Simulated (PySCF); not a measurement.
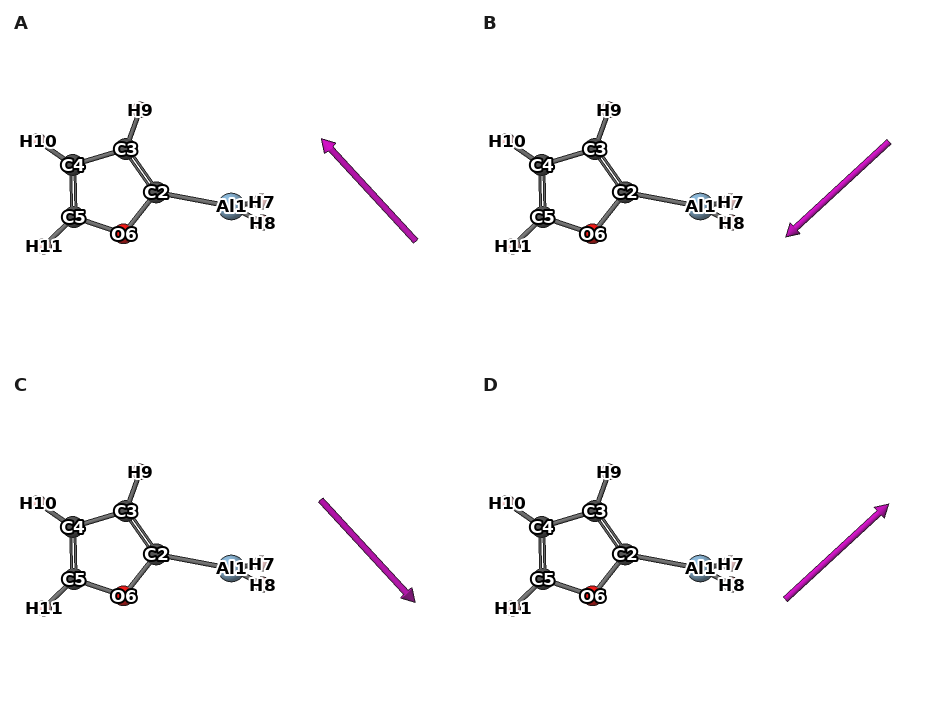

The same molecule four times, each with an arrow. Computed geometry: PBE0-D3(BJ)/def2-SVP optimisation. No frequency run is at hand to confirm it as a minimum. Properties computed with B3LYP/pcJ-0, gas phase (PySCF 2.14.0).

### Which arrow points along the dipole moment, from the negative to the positive end?

A. The dipole moment is 1.10 D; it points from the side of H7, H8 to the side of H10 (the outermost atoms at the two ends).

The B3LYP/pcJ-0 indirect spin-spin coupling run behind this (11 atoms in its input) took 6.1 s of wall time on one thread (processor not recorded).
